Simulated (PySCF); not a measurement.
## Atomic calculation for Ta

Ta, configuration 1s2 2s2 2p6 3s2 3p6 3d10 4s2 4p6 4d10 4f14 5s2 5p6 5d3 6s1 6p1, multiplicity 6. Computed at this level: unrestricted r2SCAN, x2c-TZVPPall, spin-free X2C-1e, Gaussian nucleus (PySCF).

Results in brief:

- outcome: converged
- total energy: −15605.2342 hartree
- ⟨S²⟩: 8.753
- ⟨L²⟩: 14.03
- SCF iterations: 7
- hardware: 1 CPU thread, shared host
- CPU time: 11 s (integrals apart)

Remarks:

The driver held the occupations shell by shell, and empty d levels lie below the filled 6p. This is not the ground configuration of the species. ⟨L²⟩ departs from that of the intended term, so the determinant mixes terms.

Input:
```python
from pyscf import gto, scf, dft, mp, cc
import basis_set_exchange as bse
mol = gto.M(atom="Ta 0 0 0", charge=0, spin=5, symmetry="D2h",
            basis=gto.basis.parse(bse.get_basis("x2c-TZVPPall", elements=["Ta"], fmt="nwchem")),
            nucmod="G")
mf = dft.UKS(mol, xc="R2SCAN").sfx2c1e()
mf.irrep_nelec = {'Ag': (10, 9), 'B1g': (3, 2), 'B2g': (3, 2), 'B3g': (3, 2), 'Au': (1, 1), 'B1u': (6, 6), 'B2u': (7, 6), 'B3u': (6, 6)}
mf.kernel()
```

The script is an equivalent of what the driver set up; the driver started from orbitals of its own, so the log can be shorter than this script's would be, and it computed the properties (radii, ⟨L²⟩, response) afterwards. It held the occupations shell by shell, which the script's counts by irreducible representation don't always enforce.

Log (extracts):
```
damping factor = 0
level_shift factor = 0
DIIS = <class 'pyscf.scf.diis.CDIIS'>
diis_start_cycle = 1
diis_space = 10
diis_damp = 0
SCF conv_tol = 1e-09
SCF conv_tol_grad = None
number electrons alpha = 39  beta = 34
XC functionals = R2SCAN
    J. W. Furness, A. D. Kaplan, J. Ning, J. P. Perdew, and J. Sun.,  J. Phys. Chem. Lett. 11, 8208-8215 (2020)
    J. W. Furness, A. D. Kaplan, J. Ning, J. P. Perdew, and J. Sun.,  J. Phys. Chem. Lett. 11, 9248-9248 (2020)
    J. W. Furness, A. D. Kaplan, J. Ning, J. P. Perdew, and J. Sun.,  J. Phys. Chem. Lett. 11, 8208-8215 (2020)
    J. W. Furness, A. D. Kaplan, J. Ning, J. P. Perdew, and J. Sun.,  J. Phys. Chem. Lett. 11, 9248-9248 (2020)
cycle= 1 E= -15605.2266449557  delta_E= -0.0252  |g|= 0.293  |ddm|= 0.481
cycle= 2 E= -15605.2222610754  delta_E= 0.00438  |g|= 0.344  |ddm|= 0.264
cycle= 3 E= -15605.2341323966  delta_E= -0.0119  |g|= 0.0166  |ddm|= 0.176
cycle= 4 E= -15605.2342271913  delta_E= -9.48e-05  |g|= 0.00117  |ddm|= 0.0267
cycle= 5 E= -15605.2342274215  delta_E= -2.3e-07  |g|= 8.15e-05  |ddm|= 0.000901
cycle= 6 E= -15605.2342274232  delta_E= -1.76e-09  |g|= 5.11e-06  |ddm|= 0.000142
cycle= 7 E= -15605.2342274233  delta_E= -2.73e-11  |g|= 3.62e-07  |ddm|= 1.92e-05
converged SCF energy = -15605.2342274233  <S^2> = 8.7529656  2S+1 = 6.0009884
```

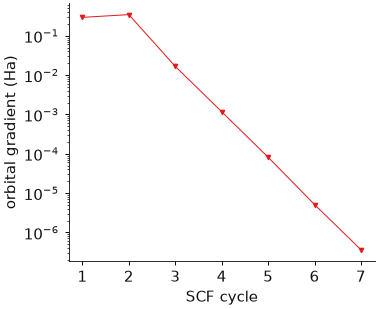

Figure 1. Convergence: orbital gradient against the SCF cycle. The residual falls almost steadily, with no more than small rises or pauses. It goes from 0.29 to 3.6×10⁻⁷ in 7 steps.

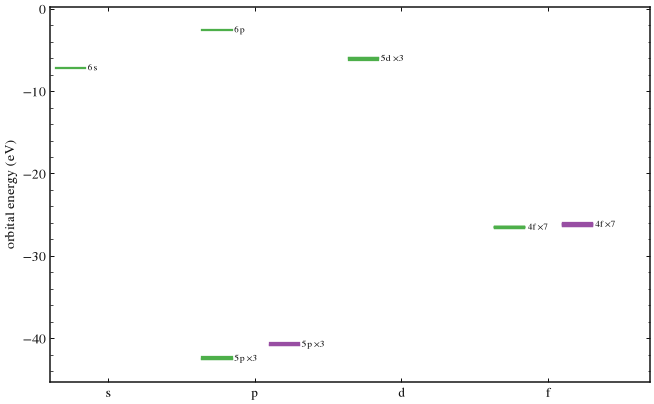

Figure 2. Orbital energies of the mean field, from the top down to −42.5 eV, by angular momentum, α spin at the left of each column and β at the right; ×n counts the orbitals under one label. Empty levels that the record names by l alone aren't drawn. The highest filled orbital is 6p α at −2.59 eV, the lowest empty one d α at −4.72 eV.
